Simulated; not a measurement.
ZrSiN4H12: several calculations on one system

### Relaxation

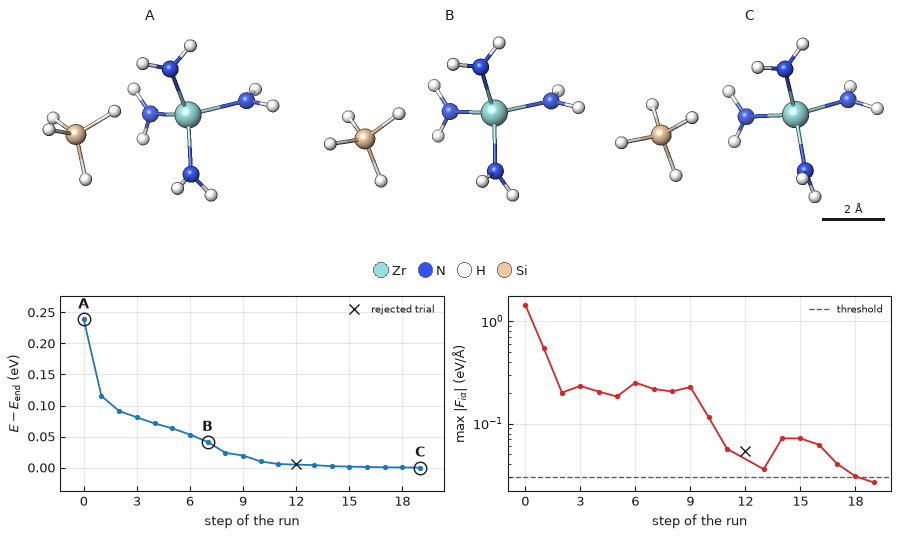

Frames of a relaxation of ZrSiN$_{4}$H$_{12}$, marked on the history of the run. A ball-and-stick model, seen at a tilt.

The run was meant to prepare an end point of a later path (reaction) calculation, from a guessed geometry; whether the relaxed structure still is that end point isn't judged here.

Level of theory: RKS PBE/def2-SVP.

Input
```yaml
crystal:
  periodic: [false, false, false]
  atoms:
    - { symbol: Zr, position_ang: [0.160794, -0.049547, 0.04247] }
    - { symbol: "N", position_ang: [0.312937, -0.032025, 2.201715] }
    - { symbol: H, position_ang: [-0.399563, 0.033788, 2.932961] }
    - { symbol: H, position_ang: [1.234913, -0.000499, 2.656061] }
    - { symbol: "N", position_ang: [2.064578, 0.02429, -0.714122] }
    - { symbol: H, position_ang: [2.717179, -0.770426, -0.720747] }
    - { symbol: H, position_ang: [2.521392, 0.803979, -1.200156] }
    - { symbol: "N", position_ang: [-0.83996, 1.597882, -0.693795] }
    - { symbol: H, position_ang: [-1.414856, 1.624285, -1.544072] }
    - { symbol: H, position_ang: [-0.916367, 2.516759, -0.239267] }
    - { symbol: "N", position_ang: [-0.68582, -1.759067, -0.730125] }
    - { symbol: H, position_ang: [-1.315382, -2.463668, -0.328621] }
    - { symbol: H, position_ang: [-0.424776, -2.074517, -1.673828] }
    - { symbol: Si, position_ang: [-3.359838, 0.125389, 1.480753] }
    - { symbol: H, position_ang: [-3.767772, -0.708109, 0.301483] }
    - { symbol: H, position_ang: [-4.089271, -0.36097, 2.705553] }
    - { symbol: H, position_ang: [-3.715092, 1.565107, 1.242639] }
    - { symbol: H, position_ang: [-1.908795, -0.028551, 1.721097] }
basis:
  gaussian: { orbitals: def2-SVP }
hamiltonian:
  xc: pbe
relax:
  f_tol: 0.03
  max_steps: 50
output:
  orbitals: {}
```

Launched with:
```bash
dft run input.yaml --threads 4 --pin off --max-ram 5120MiB --backend cpu --events-out ev --progress --plain --runs-dir out
```

Q: What happens along the run?

A: After 18 accepted moves (19 points after the start) the energy has fallen by 0.239 eV. Largest force component: 1.5 eV/Å at the start, 0.027 eV/Å at the end. The line search rejected the trial step at point 12 of the run, counted from 0. The atom that moves furthest after the best rigid fit is H16 (1.27 Å). By element the largest moves are H 1.27 Å, Si 0.58 Å, N 0.56 Å, Zr 0.27 Å. Near-neighbour distances that change, for instance: Zr1–H18 2.665 → 3.667 Å, Zr1–N2 2.165 → 2.055 Å, Si14–H18 1.479 → 1.502 Å, Zr1–N8 2.063 → 2.073 Å. Bond angles that change, for instance: Zr1–N2–H4 120.3° → 129.7°, Zr1–N2–H3 131.6° → 122.3°, N2–Zr1–N8 112.6° → 109.0°. Cost: 47 s on 4 threads of Arm Neoverse V2, on a shared host, peak memory 0.25 GiB. From step 0 to 7: H16 moves most (0.81 Å), energy −0.197 eV. From step 7 to 19: H12 moves most (0.74 Å), energy −0.041 eV.

### Relaxation

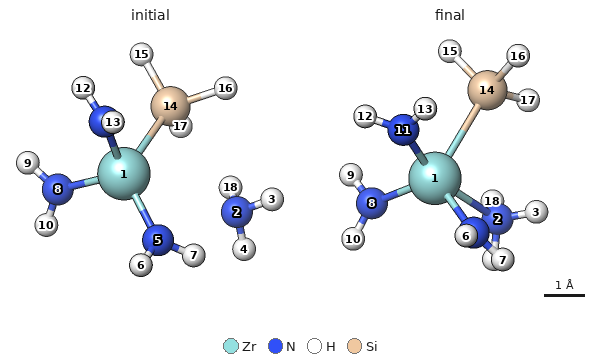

The structure of ZrSiN₄H₁₂ before (left) and after (right) a relaxation, at one scale.

The picture is a ball-and-stick view, seen at a tilt.

The run was meant to prepare an end point of a later path (reaction) calculation, from a guessed geometry; whether the relaxed structure still is that end point isn't judged here.

Method: RKS PBE/def2-SVP. Settings: no spin polarisation; force threshold 0.03 eV/Å; at most 50 steps.

What changed between the two?

Answer. The largest move after the best rigid fit is that of H17, 1.50 Å. By element the largest moves are H 1.50 Å, N 1.04 Å, Si 0.67 Å, Zr 0.36 Å. Near-neighbour distances that change, for instance: Zr1–H4 4.089 → 3.087 Å, Zr1–H3 3.980 → 3.032 Å, Zr1–N2 3.404 → 2.491 Å, Zr1–H18 3.626 → 2.984 Å. New bonds form, among them: Zr1–N2 (3.40 → 2.49 Å). Bond angles that change, for instance: N8–Zr1–Si14 98.8° → 112.8°, N5–Zr1–N11 110.5° → 100.1°, N11–Zr1–Si14 98.0° → 89.5°. Among other motions, groups turn about Zr1–N11 by about 50°, Zr1–N8 by about 30°. Over 30 accepted moves (33 points after the start) the energy falls by 14.0 kcal/mol. The largest force component goes from 0.89 to 0.0085 eV/Å. The line search rejected the trial steps at points 10, 20, 25 of the run, counted from 0. The forces were under the threshold at step 21 (counted from 0), but the run went on from there.

### Path

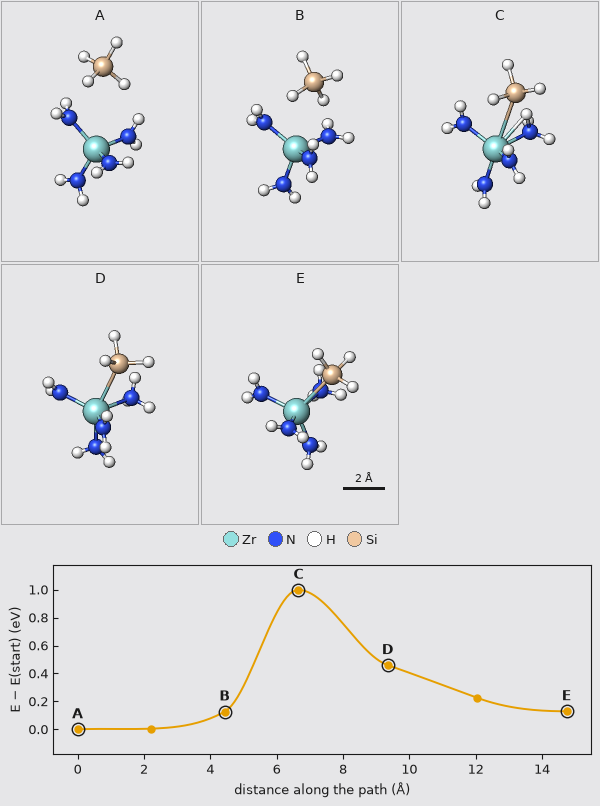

NEB run on ZrSiN$_{4}$H$_{12}$, made up at the start of ZrN4H8 and SiH₄. Images are numbered from 0 (start) to 6 (end). Frames A to E are images 0, 2, 3, 4, 6. The picture is a ball-and-stick view, seen from a free direction.

Level of theory: RKS PBE/def2-SVP. Run with 5 movable images; climbing image; force threshold 0.05 eV/Å; iteration limit 60; starting path through a guess of the saddle point.

> What happens along the path, and what is the barrier?

The energy climbs by 1.00 eV to image 3 and then falls by 0.87 eV, so the end point sits at +0.13 eV. Breaking: H–Si (1.50 → 3.15 Å). Forming: H–N (3.39 → 1.03 Å), Si–Zr (4.43 → 2.83 Å). The band converged in 31 iterations, with a climbing image at the top. At the top, the vibrational analysis gives one imaginary mode (1030i cm⁻¹), as a transition state must have.

Limits of the set-up: the start holds two separate molecules, 2.7 Å apart at their closest, whose relative position is a soft coordinate and is computed without a dispersion correction.

The run took 5.8 min on 4 threads of Arm Neoverse V2, with other jobs on the host, peak memory 0.26 GiB.
